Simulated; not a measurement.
Single-point calculation, with input and output: LiSi$_{2}$

System: LiSi$_{2}$ (R-3m, 3 atoms in the cell).
Method: DFT, PBE, plane waves, PAW, no spin polarisation.

The structure was made by swapping elements on the sites of another compound; it need not be a known phase. Figures and captions count atoms from 1; the log counts them from 0 in places.

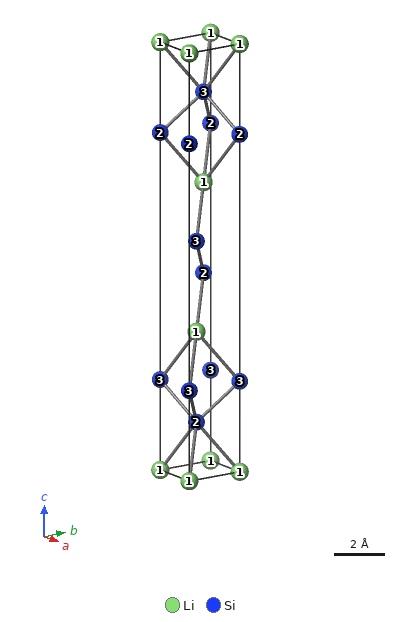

Figure 1. The structure as given in the input (ball-and-stick view of the cell 3 times as large as that of the calculation, set on its symmetry axes, seen slightly off an axis; atoms are numbered from 1 in the order of the input).

### Input
```yaml
crystal:
  lattice:
    - [1.6138415235, 0.931751838, 5.7936630954]
    - [-1.6138415235, 0.931751838, 5.7936630954]
    - [0.0, -1.863503676, 5.7936630954]
  atoms:
    - { symbol: Li, position: [0.0, 0.0, 0.0] }
    - { symbol: Si, position: [0.7886274018, 0.7886274018, 0.7886274018] }
    - { symbol: Si, position: [0.2113725982, 0.2113725982, 0.2113725982] }
basis:
  ecutwfc: "350 eV"
kpoints:
  mp_grid: { grid: [18, 18, 18], shift: [0.5, 0.5, 0.5] }
hamiltonian:
  xc: pbe
scf:
  occupations: { method: gaussian, width: 0.1 }
output:
  forces: true
  eigenvalues: true
  stress: true
```

Command:
```bash
dft run input.yaml --threads 1 --pin off --max-ram 2560MiB --backend cpu --events-out ev --progress --plain --runs-dir out
```

### What the program printed
```
Warning: basis.ecutwfc = 350 eV is below the records' recommended 420 eV, and the density's cutoff is lower with it unless basis.ecutrho_ratio is high enough to keep the records' density cutoff: compare with a run at a higher cutoff
basis.fft_grid_basis auto: the FFT boxes are laid along the combinations [[1, 0, -1], [0, 1, -1], [0, 0, 1]] of the cell's own vectors, 3.228, 3.228 and 6.086 Å long. The dense box has 20×20×40 points. Along the cell's own vectors, as sized, it would have 40×40×40, 4.00 times as many. Of the 12 symmetry operations that the crystal satisfies within crystal.symmetry.tolerance (time reversal apart; of a slab, those that keep its plane) the dense box along the cell's own vectors carries 12, and the one as laid loses 8 of those. basis.fft_grid_basis: typed keeps the cell's own vectors: state it where this run's energies or levels are differenced outside the engine with another run's, or held beside a run that keeps those vectors.
Engine: dft, aarch64-unknown-linux-gnu
Pseudopotentials: kind: paw
Pseudopotential: Li, paw, valence charge 3, recommended cutoff 420 eV (normal), Li.paw
Pseudopotential: Si, paw, valence charge 4, recommended cutoff 420 eV (normal), Si.paw
Functional definition: PBE
  parameter kappa = 0.804
  parameter beta = 0.06672455060314922
  exchange = pbe_x(kappa = kappa, mu = beta*pi^2/3)
  correlation = pbe_c(beta = beta)
Crystal: 3 atoms, lattice volume = 52.272 Å³
Basis set: ecut = 350 eV, 785 PW (Γ), FFT grids on a1−a3, a2−a3, a3, exchange–correlation on 40×40×80 points (8 copies of the dense FFT grid, shifted against one another)
Bands: 10, of which v1, the nominal top of the filled ones, is band 6 counted from 1 (5 counted from 0)
Symmetry: 12 space group operations
Space group: R-3m (ITA 166), of the structure as read, at distance tolerance 3.7e-5 Å
k-points: 570 of 5832
Non-local potential: Li, projectors of the file, l = 0: 3, l = 1: 2, l = 2: 1
Non-local potential: Si, projectors of the file, l = 0: 2, l = 1: 2, l = 2: 2
PAW form: soft (Blöchl's): semilocal exchange-correlation on the pseudo side does not see the compensation charge
PAW one-centre angular grid: Li, 110 points (default); XC on 64 Gauss nodes
PAW one-centre angular grid: Si, 110 points (default); XC on 64 Gauss nodes
Initial density: superposition of atomic densities (neutral atoms: chi_scale 0, normalization atom), corrected by the library's trained network
Initial wavefunctions: pseudopotential atomic-orbital guess
Functional: x = pbe(κ = 0.804, μ = 0.2195149727645171), c = pbe(β = 0.06672455060314922)
SCF iter   1: F=—  HF=-1475.858366 eV  |F-HF|=—  |Δ(HF+E_count)|=         —  Δρ=2.51e-3  dr2=2.91e-3  ethr=1.77e-3  ⟨swp⟩=5.3  Hψ=42092  notcnv=0
preconditioner: auto → none  [metal: Δε(μ)=0.014 eV  Ē_g=8.316 eV  σ=0.100 eV  W_gap=0.08  n_scr=2 (ndim 8)  ℏωp=15.4 eV  f_vac=0.000  D(μ)=0.67/eV (n_scr^D=2)  sad-step TF]
SCF iter   2: F=—  HF=-1475.858699 eV  |F-HF|=—  |Δ(HF+E_count)|=   3.33e-4  Δρ=1.46e-3  dr2=1.18e-3  ethr=2.65e-5  ⟨swp⟩=1.0  Hψ=10260  notcnv=0
SCF iter   3: F=—  HF=-1475.858963 eV  |F-HF|=—  |Δ(HF+E_count)|=   2.63e-4  Δρ=4.95e-4  dr2=6.75e-4  ethr=1.07e-5  ⟨swp⟩=2.0  Hψ=6924  notcnv=0
SCF iter   4: F=—  HF=-1475.858755 eV  |F-HF|=—  |Δ(HF+E_count)|=   2.08e-4  Δρ=1.14e-4  dr2=1.08e-5  ethr=6.14e-6  ⟨swp⟩=2.0  Hψ=6795  notcnv=0
SCF iter   5: F=—  HF=-1475.858741 eV  |F-HF|=—  |Δ(HF+E_count)|=   1.33e-5  Δρ=4.61e-5  dr2=1.55e-6  ethr=9.86e-8  ⟨swp⟩=2.1  Hψ=7562  notcnv=0
SCF iter   6: F=—  HF=-1475.858741 eV  |F-HF|=—  |Δ(HF+E_count)|=   1.71e-7  Δρ=1.59e-5  dr2=2.83e-7  ethr=1.41e-8  ⟨swp⟩=1.9  Hψ=7276  notcnv=0
SCF iter   7: F=-1475.858741 eV  HF=-1475.858741 eV  |F-HF|=3.92e-9  |Δ(HF+E_count)|=   9.13e-8  Δρ=2.16e-6  dr2=5.18e-9  ethr=9.09e-10  ⟨swp⟩=5.4  Hψ=21261  notcnv=0
SCF 1 converged in 7 iterations: F = -1475.858741 eV  dr2 = 5.18e-9
  greatest PAW one-centre occupation: 1.000 electrons in one spin orbital (limit 2), on the Li atom at site 0 (counted from 0), in its partial waves of l = 0
SCF converged after 7 iterations
Free energy (F): -1475.858741 eV
Harris-Foulkes:  -1475.858741 eV  (|F-HF|=3.92e-9)
Internal energy: -1475.855410 eV  (E = F + TS)
E sigma→0 (E₀):  -1475.857075 eV
Entropy (-TS):   -0.003332 eV (-1.111 meV/atom)
Fermi energy:    5.743849 eV
--- Per-component energies (eV) ---
  E_band       = -71.562610
  E_kinetic    = 100.372743
  E_local      = -162.003556  (includes V_loc(G=0)·N_el)
  E_nonlocal   = 18.900683
  E_hartree    = 47.442838
  E_xc         = -120.871926
  E_vxc        = -106.896663  (∫ρ·V_xc dr)
  E_paw        = -1045.665478  (= ΣΔE_a)
  E_vpaw       = -16.821188  (= ΣTr[D̂ρ^β])
  E_aug_tail   = 0.000002  (compensation charges beyond the density's cutoff)
  E_ewald      = -314.030716
  E_smearing   = -0.003332  (= −TS)
  E_closure    = 0.000000  (closes the sum)
  Σ components = -1475.858741   (vs F -1475.858741, Δ=0.00e0)
--- Forces (eV/Å), atoms counted from 1 ---
  atom   1  Li    -0.00000000    -0.00000000     0.00000000
  atom   2  Si     0.00000000    -0.00000000     0.00153193
  atom   3  Si     0.00000000     0.00000000    -0.00153193
  max |Σ_I F_I| component: 1.23e-31 eV/Å
--- Stress (GPa, compression-positive) ---
        0.051348       0.000000       0.000000
        0.000000       0.051348      -0.000000
        0.000000      -0.000000      -0.011917
  P = ⅓ Tr σ = 0.0303 GPa (0.303 kbar)
--- Band table (eV; the first three rows and the last of 570) ---
  k-point 0: bands = ["-40.6768", "-6.3585", "-0.8815", "2.2555", "8.8061", "8.8061", "11.5864", "11.5864", "12.1757", "12.9565"]
  k-point 1: bands = ["-40.6766", "-6.3027", "-0.8386", "2.3210", "8.2447", "8.6090", "11.4445", "11.7707", "12.0543", "13.2362"]
  k-point 2: bands = ["-40.6760", "-6.1367", "-0.6945", "2.4833", "7.0528", "8.1610", "10.9549", "11.9359", "12.0345", "12.6874"]
  k-point 569: bands = ["-40.6765", "-6.2527", "-1.4451", "4.2232", "7.7713", "8.2630", "8.5813", "11.3345", "11.6891", "13.5788"]
```

### Key numbers

- outcome: converged
- space group (tolerance 0.01 Å): R-3m (166)
- electrons treated: 11
- free energy: −1475.8587 eV
- Fermi energy: 5.744 eV
- gap on the k-point mesh: none (metallic)
- pressure: 0.03 GPa
- largest force (length of the vector): 0.002 eV/Å
- hardware: 1 thread of Arm Neoverse V1, 24 GiB of memory available, shared host
- wall time: 13 s
- peak memory: 0.48 GiB

Settings chosen away from the usual ones: kpoints.mp_grid.shift set to [0.5, 0.5, 0.5]; basis.ecutwfc set to 350 eV (from 420). These settings are looser than, or depart from, a standard set-up, so the numbers are not reference values for this system. The program warns: the cutoff is below the recommended one.
